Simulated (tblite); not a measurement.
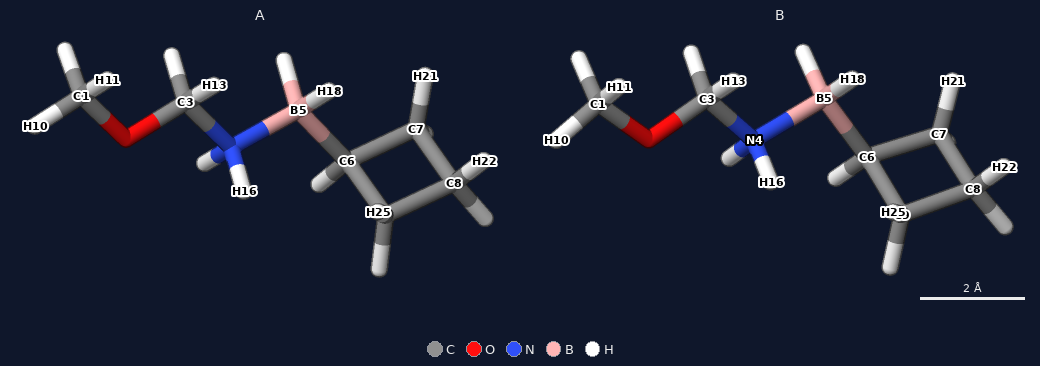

Two geometries of C6H16BNO, drawn at one scale. One is the start of a relaxation, the other its converged end. Style: stick. Shown from a free direction.

All numbers below come from GFN2-xTB geometry optimisation, gas phase in tblite 0.8.0. 

**Which one is relaxed?**

Structure B is the relaxed one. Over 67 geometry steps the energy falls by 9.19 kcal/mol. The atom that moves furthest after the best rigid fit is an H atom (0.29 Å). Largest moves by element: H 0.29 Å, B 0.25 Å, C 0.16 Å, N 0.15 Å, O 0.05 Å. Among the contacts that change: B–N 1.537 → 1.656 Å, H–N 1.057 → 1.017 Å, C–H 1.118 → 1.091 Å, C–C 1.525 → 1.547 Å. Among the angles between lasting bonds that change: N–B–C 111.0° → 104.0°, H–C–H 114.1° → 108.4°, H–C–H 113.8° → 108.5°. The run took 0.48 s on 1 thread of Arm Neoverse V2 (shared host).
